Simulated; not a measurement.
SiH$_{4}$O: several calculations on one system

Part 1: Relaxation

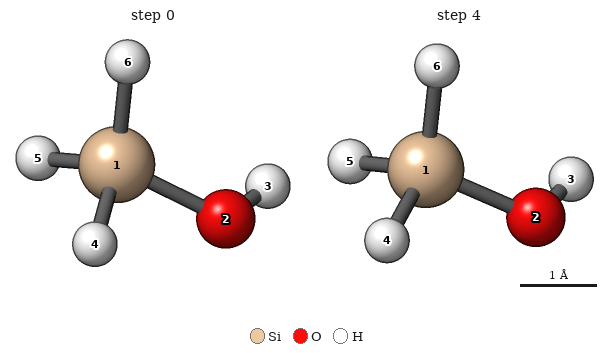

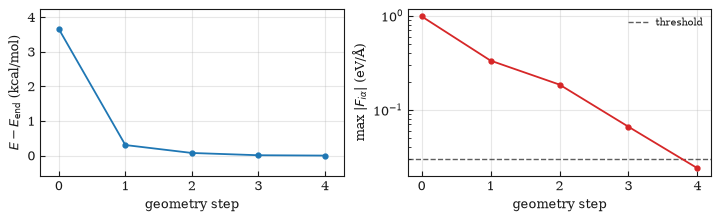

First and last geometry of a relaxation of SiH$_{4}$O, with the history of the run. Style: ball-and-stick. Shown from a free direction.

The run was meant to prepare an end point of a later path (reaction) calculation, from a guessed geometry; whether the relaxed structure still is that end point isn't judged here.

Theory: RKS PBE0-D4/6-31G* in the program. (no spin polarisation; force threshold 0.03 eV/Å; at most 50 steps)

What do the curves and the structures tell?

Answer. It converged. After 4 geometry steps the energy has fallen by 3.66 kcal/mol. The largest force component goes from 0.99 to 0.024 eV/Å. The atom that moves furthest after the best rigid fit is H4 (0.21 Å). Largest moves by element: H 0.21 Å, Si 0.08 Å, O 0.07 Å. Some distances before and after: Si1–H4 1.455 → 1.483 Å. Bond angles that change, for instance: O2–Si1–H4 92.0° → 106.0°, H4–Si1–H6 113.1° → 109.4°, O2–Si1–H5 115.8° → 112.4°. Cost: 7.1 s on 1 thread of Intel(R) Xeon(R) Platinum 8259CL CPU @ 2.50GHz (Skylake/Cascade Lake), with other jobs on the host, peak memory 0.12 GiB.

| step | E − E(0), kcal/mol | largest force component, eV/Å |
| --- | --- | --- |
| 0 | 0.00 | 0.9859 |
| 1 | -3.35 | 0.3337 |
| 2 | -3.58 | 0.1856 |
| 3 | -3.65 | 0.0662 |
| 4 | -3.66 | 0.0240 |

Part 2: Relaxation

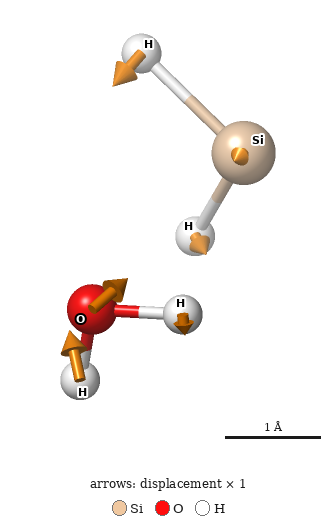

A relaxation of SiH4O. The starting structure is drawn; orange arrows show the displacements, at their true length. The two geometries are superimposed by the best rigid fit.

The picture is a ball-and-stick view, seen from a free direction.

The run was meant to prepare an end point of a later path (reaction) calculation, from a guessed geometry; whether the relaxed structure still is that end point isn't judged here.

Computed with RKS PBE0-D4/6-31G* in the program. Set-up: no spin polarisation; force threshold 0.03 eV/Å; at most 50 steps.

Question: What did the optimiser do to the structure, and how much energy did it gain?

Answer: Over 7 geometry steps the energy falls by 0.552 eV. The largest force component goes from 1.2 to 0.025 eV/Å. The largest moves after the best rigid fit, 0.57 Å, are those of O and H atoms. Largest moves by element: O 0.57 Å, H 0.57 Å, Si 0.22 Å. Among the contacts that change: O–Si 2.856 → 2.080 Å, H–O 0.986 → 0.968 Å, H–Si 1.531 → 1.537 Å. Among the angles between lasting bonds that change: H–O–H 104.1° → 106.9°. The run took 10 s on 1 thread of Intel(R) Xeon(R) Platinum 8259CL CPU @ 2.50GHz (Skylake/Cascade Lake), with other jobs on the host, peak memory 0.12 GiB.

Limits of the set-up: the start holds two separate molecules, 2.7 Å apart at their closest, whose relative position is a soft coordinate.

Part 3: Path

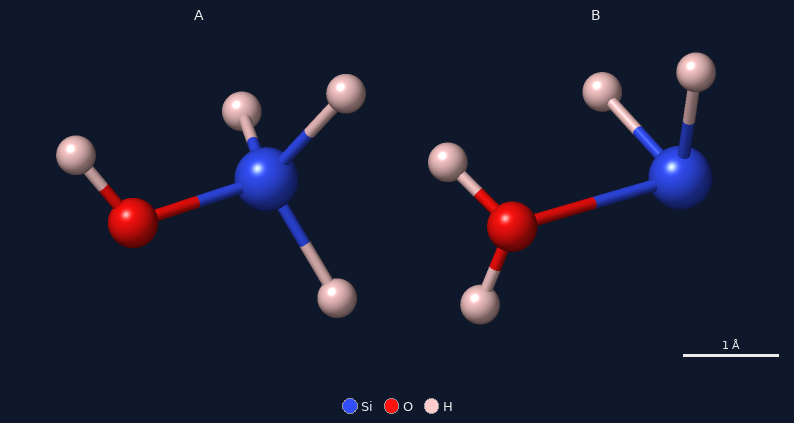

The two relaxed end points of a path for SiH₄O. Style: ball-and-stick. Shown at a tilt.

All numbers below come from an electronic-structure code, RKS PBE0-D4/6-31G*.

Settings: 5 movable images; climbing image; force threshold 0.05 eV/Å; iteration limit 60.

Start:
```xyz
6

Si    0.3010   -0.0211    0.0862
O     0.6015   -0.1135    1.7181
H    -0.1736   -0.1718    2.2874
H     1.6292    0.0550   -0.5694
H    -0.5012    1.1848   -0.2782
H    -0.4365   -1.2147   -0.4255
```

End:
```xyz
6

Si    0.0409    0.1784   -0.7293
O     0.9440    0.1560    1.1442
H     0.4020   -0.3306    1.7824
H     1.7892   -0.3113    1.0777
H    -1.0165    1.1055   -0.1403
H    -0.7391   -1.0794   -0.3161
```

### Predict the minimum-energy path and its barrier.

The energy climbs by 3.35 eV to image 4 and then falls by 0.98 eV, so the end point sits at +2.37 eV. A hydrogen atom shifts from one atom to another. Breaking: Si1–H4 (1.48 → 1.63 at the top → 2.56 Å). Forming: O2–H4 (2.51 → 1.29 at the top → 0.97 Å). The band converged in 20 iterations, with a climbing image at the top. At the top, the vibrational analysis gives one imaginary mode (1502i cm⁻¹), as a transition state must have.

Energies of the converged images:

```csv
image,path (Å),E (eV)
0,0.00,0.000
1,0.64,0.026
2,1.28,0.019
3,1.92,1.235
4,2.55,3.352
5,3.21,2.458
6,3.87,2.369
```

The geometry at the top of the path:

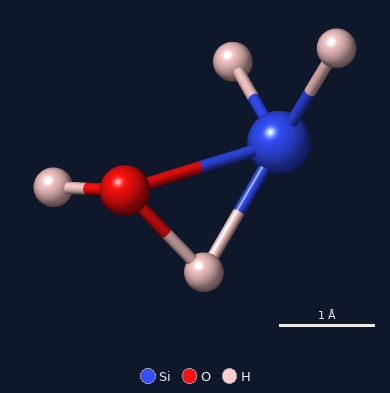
